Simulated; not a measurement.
# Os/LiF/Al: predicting the conductance of a thicker barrier

Set-up. Plane waves with PAW datasets, PBE. Interfaces are relaxed in a short slab (with D3(BJ) where the barrier is layered), set between ideal electrode layers that go on as semi-infinite leads, and the zero-bias conductance G at 300 K comes from T(E) on a typed mesh. The error is the largest of the program's estimates from energy step, mesh, the leads' potential steps and neutrality; its separate bound for narrow resonances between the energies solved isn't counted and can be far larger. The lower electrode is Os (hcp 0001), the upper Al (fcc 111) and the barrier LiF (rock salt 111), on a net of side 2.75 Å; d is the distance between the electrodes' last planes.

The runs shown:

| planes in the barrier | d (Å) | G (S/m²) | error (%) | lead step (meV) |
| --- | --- | --- | --- | --- |
| 5 | 8.65 | 4.25e10 | 49 | 50 |
| 7 | 11.03 | 1.21e9 | 52 | 50 |
| 9 | 13.42 | 3.51e7 | 53 | 50 |
| 11 | 15.81 | 1.08e6 | 55 | 50 |

**Question.** A further run has 13 planes, d = 18.19 Å. Fit G ∝ exp(−βd) to the rows shown and predict its conductance.

**Worked fit.** Take y = ln G: 24.47, 20.92, 17.37 and 13.89. The means are d = 12.23 Å and y = 19.16; Σ(Δd Δy) = −42.11 and Σ(Δd)² = 28.49, so the slope is −1.478 Å⁻¹ (β = 1.478 Å⁻¹). At d = 18.19 Å, y = 19.16 − 1.478 × 5.96 = 10.35, or G = 3.13e4 S/m².

What the calculation gave: The run gave 3.42e4 S/m², with an error estimate of 57 % and a lead step of 50 meV. The prediction is 0.915 times that, a miss under 10 %.

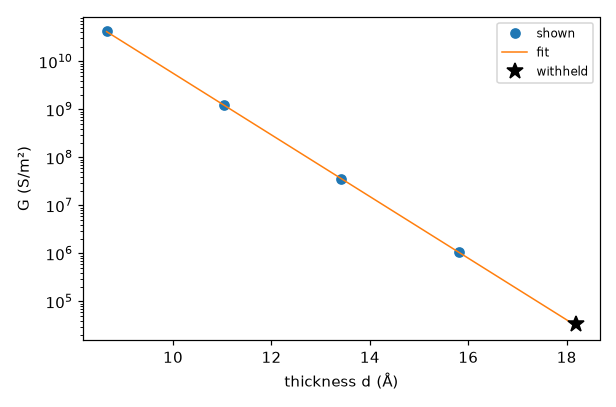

Fit and withheld run.

**Limits.** The interfaces are ideal, one cell wide, strained to a common net and relaxed from one registry with their symmetry kept. PBE's gaps are too small, so true decay constants are likely larger where the Fermi level lies deep in a gap. No spin-orbit coupling, phonons, disorder or image charges enter. The rows shown are chosen by tests on error estimates (under 100 to 120 %), lead steps (under 150 meV, though the program warns over 25), intact interfaces and, for fits, a steady trend in the rows shown; the data set holds 414 series of this kind, and not all pass.

Wall times in the study that this comes from, which may hold more runs than are used here (PBE, cutoff 420 eV), all on 4 threads of Arm Neoverse V2, shared host:

| run | formula | atoms | k-mesh | wall time |
| --- | --- | --- | --- | --- |
| cell relaxation | Os | 2 | 18×18×7 | 3.2 s |
| cell relaxation | Al | 3 | 18×18×4 | 3.3 s |
| relaxation of atoms | Li4Al4Os4F5 | 17 | 12×12×1 | 39 s |
| SCF and transmission | Li2Al8Os11F3 | 24 | 12×12×1 | 80 s |
| SCF and transmission | Li3Al8Os11F4 | 26 | 12×12×1 | 88 s |
| SCF and transmission | Li4Al8Os11F5 | 28 | 12×12×1 | 96 s |
| SCF and transmission | Li5Al8Os11F6 | 30 | 12×12×1 | 100 s |
| SCF and transmission | Li6Al8Os11F7 | 32 | 12×12×1 | 1.7 min |
